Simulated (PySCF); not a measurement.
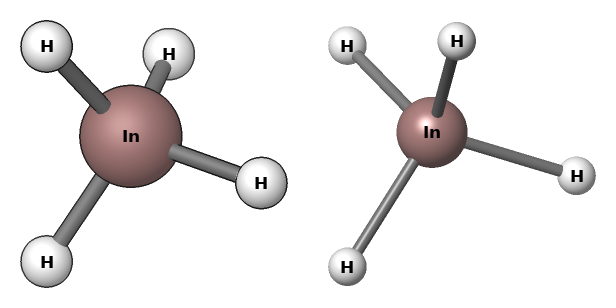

Two views of one molecule.

The species has charge −1 and is a spin singlet. Computed geometry: PBE0/def2-TZVPD with core potentials optimisation.

**Give the formula.**

InH₄⁻, 5 atoms: 1 indium and 4 hydrogen.

**How many sets of symmetry-equivalent atoms are there?**

2: 1 In, 4 H.

**Give the symmetry (Schoenflies symbol).**

Td.

**What is its SMILES?**

[InH4-]

**Count the bonded pairs by element.**

4 In–H.

Time and hardware: the calculation behind this (5 atoms in its input) took 35 s of wall time on 2 threads of Intel Xeon at 2.5 GHz (Skylake/Cascade Lake). The host was shared with other jobs.
